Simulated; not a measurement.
GeH2O···H2O

| atom | x (Å) | y (Å) | z (Å) |
| --- | --- | --- | --- |
| Ge | 0.0456 | 0.0801 | -0.8164 |
| O | 0.9734 | 0.1634 | 1.2951 |
| H | 0.5245 | -0.7080 | 1.3783 |
| H | 1.9158 | -0.0518 | 1.2252 |
| H | -1.1792 | 1.0137 | -0.3169 |
| O | -0.5998 | -1.4836 | -0.0349 |
| H | -1.4991 | -1.3847 | 0.3057 |

Method: RKS B3LYP-D4/def2-SVP.

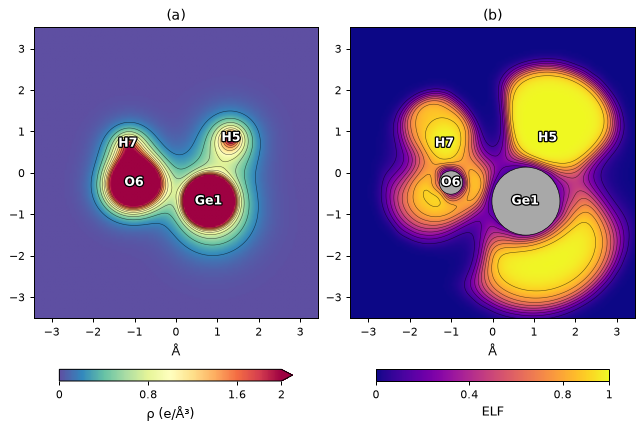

Figure 1. (a) total electron density; (b) electron localisation function on the plane of atoms H5, Ge1 and O6. Grey discs cover the atomic cores in the ELF map.

Question: What does the map show?

Answer:
- The section cuts through Ge, H and O sites.
- Ge–O (1.86 Å): ρ is about 0.79 e/Å³ halfway; the ELF peaks at about 0.85 in the valence shell of O, 0.6 Å from its nucleus, and is about 0.30 at the midpoint.
- O–H (0.97 Å): ρ at the midpoint is about 3.6 e/Å³; the ELF climbs to about 1 towards the hydrogen, as it does in any bond to H; a covalent bond by its length.
- Ge–H (1.62 Å): the density is about 0.88 e/Å³ at the midpoint; the ELF climbs to about 1 towards the hydrogen.
- The ELF also peaks beside O6, away from the bonds: lone-pair regions.

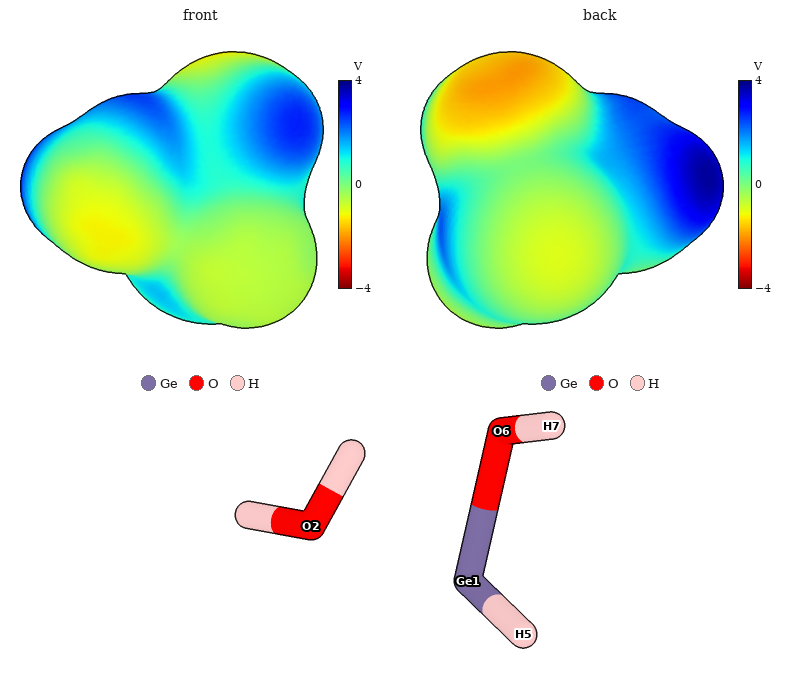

Figure 2. The molecular electrostatic potential painted on the density surface at 0.004 e/bohr³, seen from the front and from behind; the colour scale runs from red (negative) to blue (positive). The bare structure is drawn below in the same view.

Question: Which sites attract a positive test charge, and which a negative one?

Answer: A positive charge is drawn to the negative regions and a negative charge to the positive ones. The most negative region (about −1.9 V) lies over O6, the most positive (about +3.7 V) over H4. O6 is a likely acceptor of a hydrogen bond.

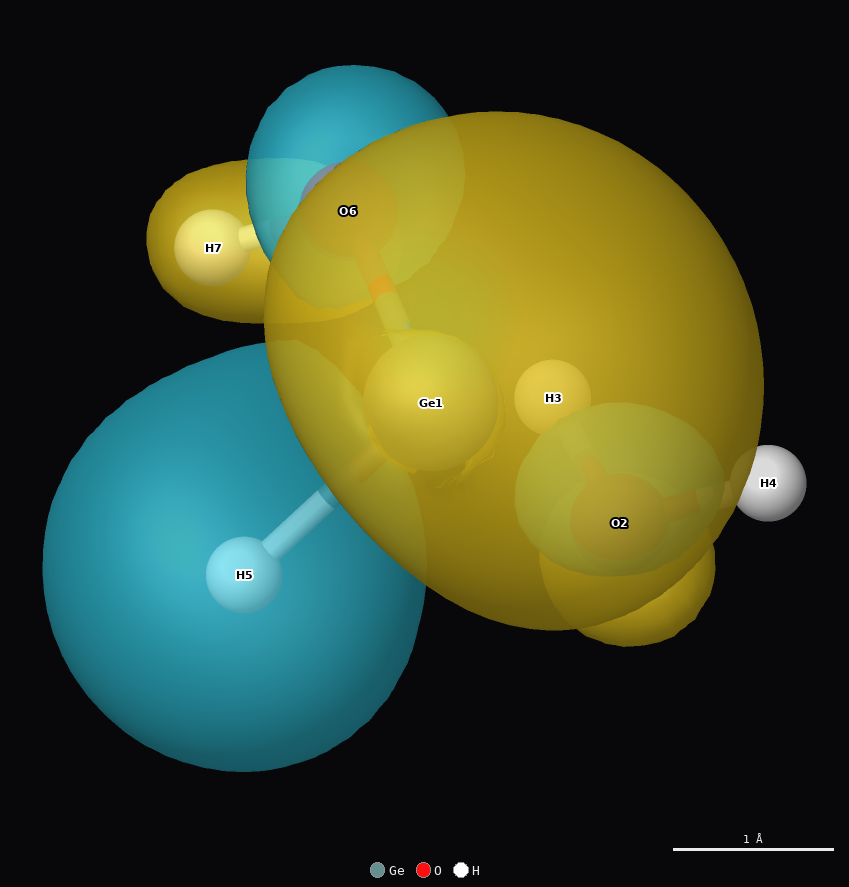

Figure 3. The HOMO at ±0.08 Å⁻³ᐟ² (yellow and cyan are the two phases), seen at an oblique angle.

Question: Where does this orbital lie, and at what energy?

Answer: By Hirshfeld shares it lies mainly on Ge1 (about 65 %), H5 (about 20 %) and O6 (about 5 %). Its energy is −6.10 eV.

Run time: a run of the B3LYP-D4/def2-SVP relaxation behind this (7 atoms in its input) took 27 s (wall time) on one thread of Arm Neoverse V2, with a peak memory of 0.15 GiB. Launch command: `dft run input.yaml --threads 1 --pin off --max-ram 2048MiB --backend cpu --events-out ev --progress --plain --runs-dir out`. The host was shared with other jobs. The program was a development build.
